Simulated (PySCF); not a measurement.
**C₄H₃F₃O (SMILES O=C/C=C\C(F)(F)F): density, localisation and related maps**

Input

```
{"job": {"xc": "B3LYP", "basis": "pcSseg-1", "solvent": "chloroform", "kind": "nmr", "pop": true}, "charge": 0, "multiplicity": 1}
O     -2.752824    -0.831562    -0.045224
C     -1.573298    -0.681158     0.117197
C     -0.935747     0.652366     0.157160
C      0.361898     0.883490     0.333597
C      1.395797    -0.192326     0.521282
F      2.617527     0.330083     0.674809
F      1.164918    -0.953264     1.604616
F      1.466814    -1.033847    -0.524153
H     -0.893635    -1.538976     0.246895
H     -1.615813     1.484054     0.028163
H      0.769788     1.883809     0.353695
```

Command:

```sh
OMP_NUM_THREADS=1 python ens_run.py task.json out
```

Geometry: GFN2-xTB.

These are results of PySCF, B3LYP/pcSseg-1, SCF density, in a chloroform solvent model, non-relativistic, not measurements.

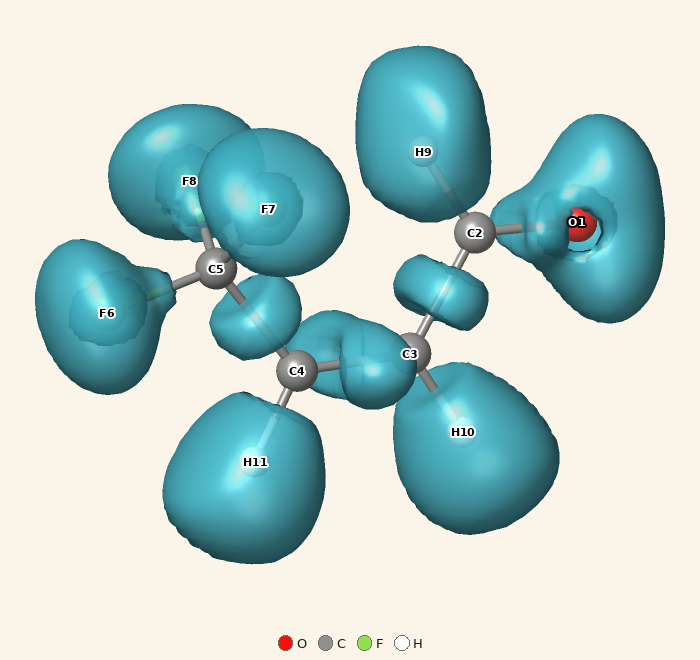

Figure 1. Isosurface of the ELF at 0.75 (cyan), seen at a tilt. Core shells and regions of very low density are left out.

Question: What do the ELF domains correspond to?

Answer: The surface consists of three regions between bonded C–C atoms (shared pairs), three regions around hydrogen nuclei, three regions on F in which the atom's valence shell and bonds are merged and one region on O in which the atom's valence shell and bonds are merged. Along the contacts the grid gives the following. C–O (1.20 Å): the ELF peaks at about 0.90 between the atoms: a short, multiple covalent bond. C–C (1.33 Å): the ELF peaks at about 0.95 between the atoms; a multiple bond.

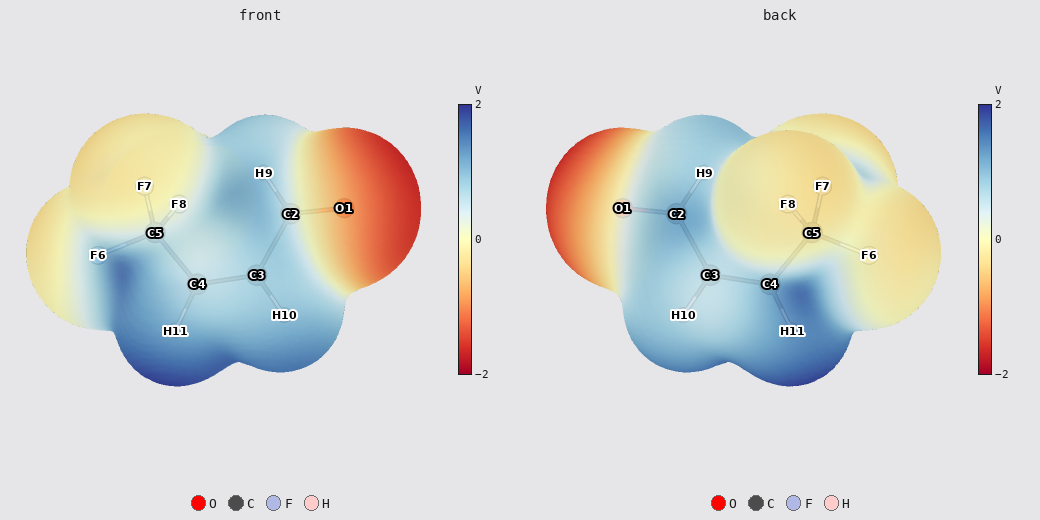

Figure 2. The molecular electrostatic potential painted on the density surface at 0.002 e/bohr³, seen from the front and from behind; the colour scale runs from red (negative) to blue (positive).

Question: Where is the surface potential most negative and most positive?

Answer: The most negative region (about −1.6 V) lies over O1, the most positive (about +1.9 V) over H11. O1 is a likely acceptor of a hydrogen bond.

Question: What dipole moment does the calculation give?

Answer: Its dipole moment is 2.92 D.

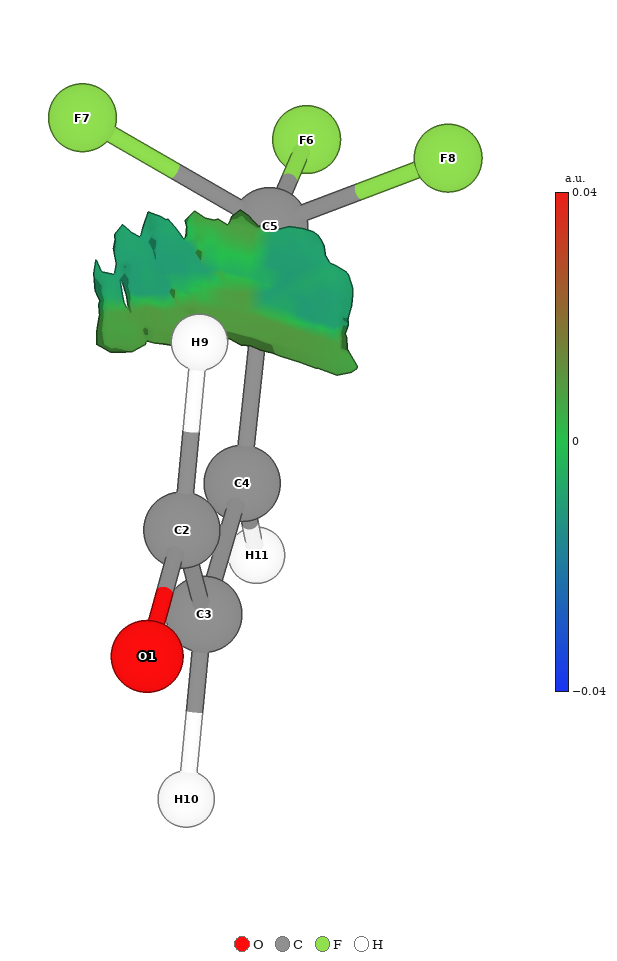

Figure 3. Non-covalent interaction (NCI) plot: the surface where the reduced density gradient is 0.5, for densities under 0.05 a.u., coloured by sign(λ₂)ρ; seen at an oblique angle.

Question: What holds or crowds the atoms apart from the covalent bonds?

Answer: Between H9 and C2 on one side and F8 and C5 on the other: a weak contact, attractive (blue-green) on one side and crowded (olive to red) on the other.

Time and hardware: the B3LYP/pcSseg-1 NMR shielding run behind this (11 atoms in its input) took 19 s of wall time on one thread of Arm Neoverse V2, with a peak memory of 0.83 GiB. The host was shared with other jobs, which can slow a run.
